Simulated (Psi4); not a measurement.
## Single-point calculation of CH5B2N

The run: single-point calculation of CH5B2N, SMILES BB1CN1. Method and program: r2SCAN/def2-TZVP, RKS (Psi4 1.11).

The geometry comes from this level: PBE0-D4/def2-TZVP.

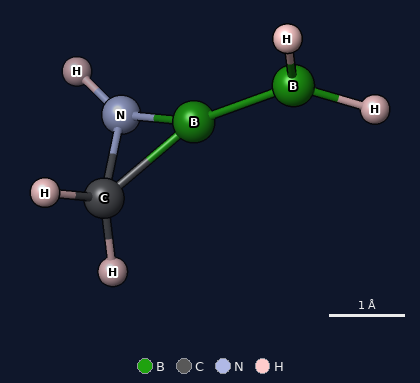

Fig. 1: The structure (ball-and-stick view, seen at a tilt).

### Input file (run.py)
```python
import psi4

psi4.set_memory('1600 MB')
psi4.set_num_threads(1)
psi4.core.set_output_file('output.dat', False)

geom = psi4.geometry("""
0 1
B     -0.727500     1.327800    -0.994400
B     -0.166400     0.197400     0.041000
C      0.575300    -1.198500     0.211800
N      0.142600    -0.307600     1.260600
H      0.018000     2.098200    -1.529000
H     -1.879100     1.377000    -1.318200
H      0.039400    -2.141000     0.119200
H      1.640700    -1.259400    -0.010100
H      0.445400    -0.140300     2.202200
symmetry c1
""")

psi4.set_options({
    'basis': 'def2-TZVP',
    'reference': 'rks',
    'scf_type': 'df',
    'scf_initial_accelerator': 'ediis',
})

e_tot, wfn = psi4.energy("r2scan", return_wfn=True)
print(f'r2scan energy: {e_tot:.10f} Eh')
```

Machine: 1 thread of Intel Xeon (Granite Rapids), 16 GiB of memory available, shared host.

Launched with:
```bash
python run.py
```

### What the program printed
```
=> Loading Basis Set <=

    Name: DEF2-TZVP
    Role: ORBITAL
    Keyword: BASIS

         ---------------------------------------------------------
                                   SCF
                              RKS Reference
                        1 Threads,   1525 MiB Core
         ---------------------------------------------------------

  ==> Geometry <==

    Molecular point group: c1
    Full point group: C1

    Geometry (in Angstrom), charge = 0, multiplicity = 1:

       Center              X                  Y                   Z               Mass
    ------------   -----------------  -----------------  -----------------  -----------------
         B           -0.714791736195     1.364813486461    -1.166985189422    11.009305360000
         B           -0.153691736195     0.234413486461    -0.131585189422    11.009305360000
         C            0.588008263805    -1.161486513539     0.039214810578    12.000000000000
         N            0.155308263805    -0.270586513539     1.088014810578    14.003074004430
         H            0.030708263805     2.135213486461    -1.701585189422     1.007825032230
         H           -1.866391736195     1.414013486461    -1.490785189422     1.007825032230
         H            0.052108263805    -2.103986513539    -0.053385189422     1.007825032230
         H            1.653408263805    -1.222386513539    -0.182685189422     1.007825032230
         H            0.458108263805    -0.103286513539     2.029614810578     1.007825032230

  Running in c1 symmetry.

  Rotational constants: A =      0.75658  B =      0.18634  C =      0.16050 [cm^-1]
  Rotational constants: A =  22681.56943  B =   5586.24727  C =   4811.62191 [MHz]
  Nuclear repulsion =   90.442177182742469

  Charge       = 0
  Multiplicity = 1
  Electrons    = 28
  Nalpha       = 14
  Nbeta        = 14

  ==> Algorithm <==

  SCF Algorithm Type is DF.
  DIIS enabled.
  MOM disabled.
  Fractional occupation disabled.
  Guess Type is SAD.
  Energy threshold   = 1.00e-06
  Density threshold  = 1.00e-06
  Integral threshold = 1.00e-12

  ==> Primary Basis <==

  Basis Set: DEF2-TZVP
    Blend: DEF2-TZVP
    Number of shells: 64
    Number of basis functions: 154
    Number of Cartesian functions: 174
    Spherical Harmonics?: true
    Max angular momentum: 3

  ==> DFT Potential <==

   => LibXC <=

    Version 7.1.2

   => Composite Functional: R2SCAN <=

    r2SCAN Meta-GGA XC Functional  (0.1021/acs.jpclett.0c02405)

    Deriv               =              1
    GGA                 =           TRUE
    Meta                =           TRUE

    Exchange Hybrid     =          FALSE
    MP2 Hybrid          =          FALSE

   => Exchange Functionals <=

    1.0000   XC_MGGA_X_R2SCAN

   => Correlation Functionals <=

    1.0000   XC_MGGA_C_R2SCAN

   => LibXC Density Thresholds  <==

    XC_MGGA_C_R2SCAN:  1.00E-15
    XC_MGGA_X_R2SCAN:  1.00E-11

   => Molecular Quadrature <=

    Radial Scheme          =       TREUTLER
    Pruning Scheme         =           NONE
    Nuclear Scheme         =       TREUTLER

    Blocking Scheme        =         OCTREE
    BS radius alpha        =              1
    Pruning alpha          =              1
    Radial Points          =             75
    Spherical Points       =            302
    Total Points           =         194941
    Total Blocks           =           1515
    Max Points             =            256
    Max Functions          =            151
    Weights Tolerance      =       1.00E-15

   => Loading Basis Set <=

    Name: (DEF2-TZVP AUX)
    Role: JKFIT
    Keyword: DF_BASIS_SCF

  ==> Integral Setup <==

  DFHelper Memory: AOs need 0.075 GiB; user supplied 0.075 GiB.
  SCF_SUBTYPE=INCORE selected. In-core MEM_DF algorithm will be used.
  Using in-core AOs.

  ==> MemDFJK: Density-Fitted J/K Matrices <==

    J tasked:                   Yes
    K tasked:                    No
    wK tasked:                   No
    Memory [MiB]:                76
    Algorithm:                 Core
    Schwarz Cutoff:           1E-12
    Mask sparsity (%):       1.0457
    Fitting Condition:        1E-10

   => Auxiliary Basis Set <=

  Basis Set: (DEF2-TZVP AUX)
    Blend: DEF2-UNIVERSAL-JKFIT
    Number of shells: 130
    Number of basis functions: 392
    Number of Cartesian functions: 460
    Spherical Harmonics?: true
    Max angular momentum: 4

  Cached 50.0% of DFT collocation blocks in 0.876 [GiB].

  Minimum eigenvalue in the overlap matrix is 6.7649433460E-05.
  Reciprocal condition number of the overlap matrix is 8.1179630191E-06.
    Using symmetric orthogonalization.

  ==> Pre-Iterations <==

  SCF Guess: Superposition of Atomic Densities via on-the-fly atomic UHF (no occupation information).

   -------------------------
    Irrep   Nso     Nmo
   -------------------------
     A        154     154
   -------------------------
    Total     154     154
   -------------------------

  ==> Iterations <==

                           Total Energy        Delta E     RMS |[F,P]|

   @DF-RKS iter SAD:  -144.77697800163594   -1.44777e+02   0.00000e+00
   @DF-RKS iter   1:  -145.01013746317437   -2.33159e-01   6.16797e-03 EDIIS/DIIS
   @DF-RKS iter   2:  -144.05324982929349    9.56888e-01   1.00967e-02 EDIIS/DIIS
   @DF-RKS iter   3:  -145.39239499652123   -1.33915e+00   2.01081e-03 EDIIS/DIIS
   @DF-RKS iter   4:  -145.45345665664820   -6.10617e-02   8.36031e-04 EDIIS/DIIS
   @DF-RKS iter   5:  -145.46089687974685   -7.44022e-03   3.60672e-04 EDIIS/DIIS
   @DF-RKS iter   6:  -145.46253660046227   -1.63972e-03   9.94271e-05 DIIS
   @DF-RKS iter   7:  -145.46263738702322   -1.00787e-04   3.74832e-05 DIIS
   @DF-RKS iter   8:  -145.46265569804569   -1.83110e-05   3.95575e-06 DIIS
   @DF-RKS iter   9:  -145.46265594218366   -2.44138e-07   6.68138e-07 DIIS
  Energy and wave function converged.

  ==> Post-Iterations <==

   Electrons on quadrature grid:
      Ntotal   =   27.9999983510 ; deviation = -1.649e-06

    Orbital Energies [Eh]
    ---------------------

    Doubly Occupied:

       1A    -14.171757     2A    -10.054520     3A     -6.623892
       4A     -6.615663     5A     -0.894803     6A     -0.622202
       7A     -0.522195     8A     -0.480309     9A     -0.417192
      10A     -0.375639    11A     -0.317779    12A     -0.304234
      13A     -0.253388    14A     -0.238447

    Virtual:

      15A     -0.087779    16A     -0.013226    17A      0.046006
      18A      0.069697    19A      0.100118    20A      0.113092
      21A      0.130725    22A      0.135871    23A      0.153816
      24A      0.158858    25A      0.164498    26A      0.187632
      27A      0.209222    28A      0.219350    29A      0.229260
      30A      0.234832    31A      0.261369    32A      0.278907
      33A      0.319720    34A      0.329286    35A      0.359704
      36A      0.365905    37A      0.387757    38A      0.424208
      39A      0.445578    40A      0.455957    41A      0.487348
      42A      0.491630    43A      0.510813    44A      0.531542
      45A      0.544012    46A      0.570563    47A      0.598683
      48A      0.610572    49A      0.648375    50A      0.693311
      51A      0.721087    52A      0.741469    53A      0.779538
      54A      0.808089    55A      0.822709    56A      0.852802
      57A      0.893521    58A      0.922837    59A      0.929247
      60A      0.970518    61A      0.999264    62A      1.037221
      63A      1.099363    64A      1.117134    65A      1.142814
      66A      1.167939    67A      1.205776    68A      1.269883
      69A      1.286597    70A      1.317902    71A      1.374229
      72A      1.500255    73A      1.524389    74A      1.540306
      75A      1.561504    76A      1.582361    77A      1.622233
      78A      1.650829    79A      1.678611    80A      1.731067
      81A      1.736631    82A      1.763737    83A      1.787675
      84A      1.814679    85A      1.849381    86A      1.865509
      87A      1.891758    88A      1.897834    89A      1.950871
      90A      1.978036    91A      1.996698    92A      2.031864
      93A      2.059209    94A      2.073048    95A      2.136374
      96A      2.152169    97A      2.178090    98A      2.235225
      99A      2.264769   100A      2.322307   101A      2.354625
     102A      2.381495   103A      2.425543   104A      2.436646
     105A      2.498822   106A      2.514527   107A      2.537107
     108A      2.550718   109A      2.581592   110A      2.637106
     111A      2.672778   112A      2.717385   113A      2.747247
     114A      2.831181   115A      2.836324   116A      2.925507
     117A      2.938437   118A      2.954264   119A      3.021929
     120A      3.077969   121A      3.099202   122A      3.132104
     123A      3.151136   124A      3.227537   125A      3.338560
     126A      3.374052   127A      3.409753   128A      3.516527
     129A      3.625351   130A      3.640504   131A      3.678408
     132A      3.779028   133A      3.820006   134A      3.838402
     135A      3.943643   136A      4.023364   137A      4.204020
     138A      4.510896   139A      4.555287   140A      4.588207
     141A      4.787747   142A      4.812992   143A      4.962322
     144A      5.086326   145A      5.156576   146A      5.197312
     147A      5.346009   148A      5.483110   149A      5.623433
     150A      5.944446   151A     14.584674   152A     15.196265
     153A     22.373619   154A     32.158324

    Final Occupation by Irrep:
              A
    DOCC [    14 ]
    NA   [    14 ]
    NB   [    14 ]

  @DF-RKS Final Energy:  -145.46265594218366

   => Energetics <=

    Nuclear Repulsion Energy =             90.4421771827424692
    One-Electron Energy =                -373.4589541045718306
    Two-Electron Energy =                 159.8038089659280558
    DFT Exchange-Correlation Energy =     -22.2496879862823391
    Empirical Dispersion Energy =           0.0000000000000000
    VV10 Nonlocal Energy =                  0.0000000000000000
    Total Energy =                       -145.4626559421836589

Computation Completed

Properties will be evaluated at   0.000000,   0.000000,   0.000000 [a0]

Properties computed using the SCF density matrix

 Multipole Moments:

 ------------------------------------------------------------------------------------
     Multipole            Electronic (a.u.)      Nuclear  (a.u.)        Total (a.u.)
 ------------------------------------------------------------------------------------

 L = 1.  Multiply by 2.5417464519 to convert [e a0] to [Debye]
 Dipole X            :         -0.8454741            1.1352178            0.2897437
 Dipole Y            :          1.3114169           -1.4122346           -0.1008177
 Dipole Z            :          0.5858997           -0.0761282            0.5097716
 Magnitude           :                                                    0.5949644

 ------------------------------------------------------------------------------------

	total time  =         17 seconds =       0.28 minutes
```

### Standard output
```
r2scan energy: -145.4626559422 Eh
```

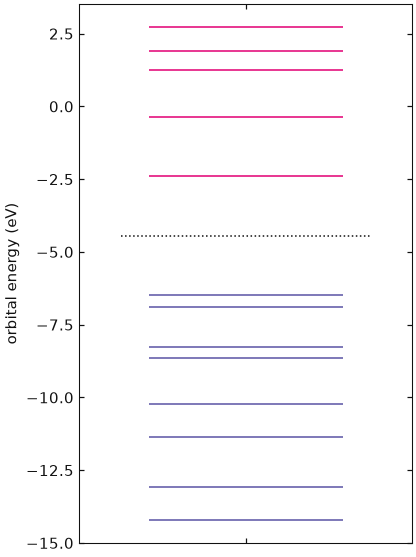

Fig. 2: Orbital energies near the frontier; the dotted line parts filled from empty levels, and levels within 0.02 eV of each other stand side by side. Highest filled −6.49 eV, lowest empty −2.39 eV, 4.10 eV apart.

### Summary

```tsv
quantity	value
outcome	converged
total energy	−145.462656 hartree
basis functions	154
HOMO	−6.49 eV
LUMO	−2.39 eV
dipole moment	1.51 D
wall time	19 s
peak memory	1.2 GiB
```
